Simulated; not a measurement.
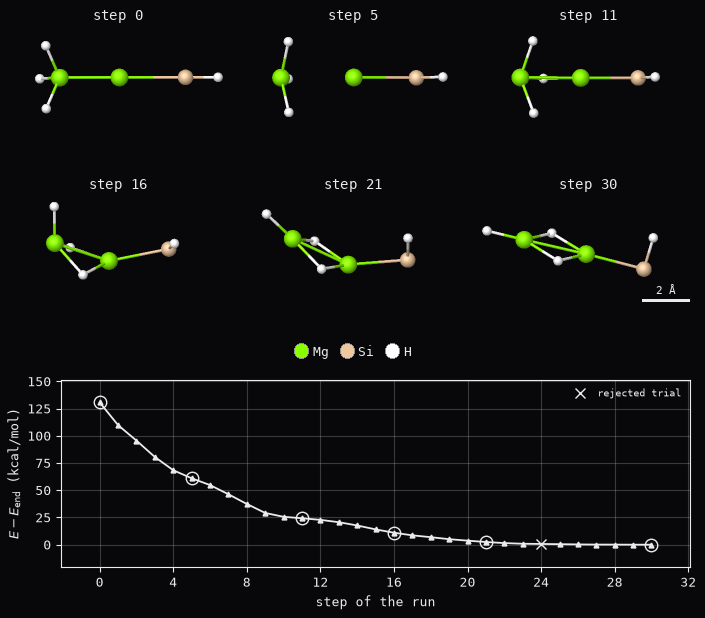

Frames of a relaxation of Mg2SiH4, marked on the history of the run. Style: ball-and-stick. Shown face on.

Theory: RKS PBE-D4/def2-SVP. (force threshold 0.03 eV/Å; at most 250 steps)

**What happens along the run?**

Over 29 accepted moves (30 points after the start) the energy falls by 130.8 kcal/mol. The largest force component goes from 2.5 to 0.019 eV/Å. The line search rejected the trial step at point 24 of the run, counted from 0. The largest moves after the best rigid fit, 1.95 Å, are those of H atoms. By element the largest moves are H 1.95 Å, Si 1.20 Å, Mg 0.43 Å. Near-neighbour distances that change, for instance: H–Mg 3.653 → 1.914 Å, Mg–Mg 2.606 → 2.834 Å, Mg–Si 2.884 → 2.662 Å, H–Mg 1.720 → 1.897 Å. Among the angles between lasting bonds that change: Mg–Si–H 180.0° → 86.3°, Mg–Mg–H 113.6° → 42.1°, Mg–Mg–H 113.6° → 179.4°. From step 0 to 5: the Si atom moves most (0.73 Å), energy −69.7 kcal/mol. From step 5 to 11: an H atom moves most (1.02 Å), energy −36.8 kcal/mol. From step 11 to 16: an H atom moves most (0.89 Å), energy −13.3 kcal/mol. From step 16 to 21: an H atom moves most (0.96 Å), energy −8.54 kcal/mol. From step 21 to 30: an H atom moves most (0.85 Å), energy −2.47 kcal/mol.

```json
{"step": "0", "E − E(0), kcal/mol": "0.00", "largest force component, eV/Å": "2.5347", "note": ""}
{"step": "1", "E − E(0), kcal/mol": "-20.87", "largest force component, eV/Å": "1.3087", "note": ""}
{"step": "2", "E − E(0), kcal/mol": "-35.11", "largest force component, eV/Å": "1.3945", "note": ""}
{"step": "3", "E − E(0), kcal/mol": "-50.16", "largest force component, eV/Å": "1.4275", "note": ""}
{"step": "4", "E − E(0), kcal/mol": "-62.33", "largest force component, eV/Å": "0.9589", "note": ""}
{"step": "5", "E − E(0), kcal/mol": "-69.74", "largest force component, eV/Å": "0.5187", "note": ""}
{"step": "6", "E − E(0), kcal/mol": "-75.99", "largest force component, eV/Å": "0.5261", "note": ""}
{"step": "7", "E − E(0), kcal/mol": "-84.42", "largest force component, eV/Å": "0.6950", "note": ""}
{"step": "8", "E − E(0), kcal/mol": "-93.34", "largest force component, eV/Å": "0.8255", "note": ""}
{"step": "9", "E − E(0), kcal/mol": "-101.61", "largest force component, eV/Å": "0.6499", "note": ""}
{"step": "10", "E − E(0), kcal/mol": "-105.15", "largest force component, eV/Å": "0.5763", "note": ""}
{"step": "11", "E − E(0), kcal/mol": "-106.50", "largest force component, eV/Å": "0.3918", "note": ""}
{"step": "12", "E − E(0), kcal/mol": "-107.96", "largest force component, eV/Å": "0.2433", "note": ""}
{"step": "13", "E − E(0), kcal/mol": "-110.10", "largest force component, eV/Å": "0.2656", "note": ""}
{"step": "14", "E − E(0), kcal/mol": "-113.10", "largest force component, eV/Å": "0.2587", "note": ""}
{"step": "15", "E − E(0), kcal/mol": "-116.71", "largest force component, eV/Å": "0.2800", "note": ""}
{"step": "16", "E − E(0), kcal/mol": "-119.77", "largest force component, eV/Å": "0.2477", "note": ""}
{"step": "17", "E − E(0), kcal/mol": "-122.18", "largest force component, eV/Å": "0.3496", "note": ""}
{"step": "18", "E − E(0), kcal/mol": "-123.87", "largest force component, eV/Å": "0.2191", "note": ""}
{"step": "19", "E − E(0), kcal/mol": "-125.71", "largest force component, eV/Å": "0.2123", "note": ""}
{"step": "21", "E − E(0), kcal/mol": "-128.31", "largest force component, eV/Å": "0.1964", "note": ""}
{"step": "22", "E − E(0), kcal/mol": "-129.28", "largest force component, eV/Å": "0.1394", "note": ""}
{"step": "23", "E − E(0), kcal/mol": "-129.91", "largest force component, eV/Å": "0.1279", "note": ""}
{"step": "24", "E − E(0), kcal/mol": "-129.79", "largest force component, eV/Å": "0.3540", "note": "rejected"}
{"step": "25", "E − E(0), kcal/mol": "-130.29", "largest force component, eV/Å": "0.0480", "note": ""}
{"step": "26", "E − E(0), kcal/mol": "-130.51", "largest force component, eV/Å": "0.0384", "note": ""}
{"step": "27", "E − E(0), kcal/mol": "-130.67", "largest force component, eV/Å": "0.1397", "note": ""}
{"step": "28", "E − E(0), kcal/mol": "-130.69", "largest force component, eV/Å": "0.0929", "note": ""}
{"step": "29", "E − E(0), kcal/mol": "-130.77", "largest force component, eV/Å": "0.0134", "note": ""}
{"step": "30", "E − E(0), kcal/mol": "-130.78", "largest force component, eV/Å": "0.0193", "note": ""}
```

Time and hardware: the run behind this (7 atoms in its input) took 26 s on 2 threads of Intel Xeon 6975P-C. Launch command: `dft run in.yaml --threads 2 --pin off --events-out ev --progress --plain --max-ram 4352MiB`. The host was shared with other jobs. The program was a development build.
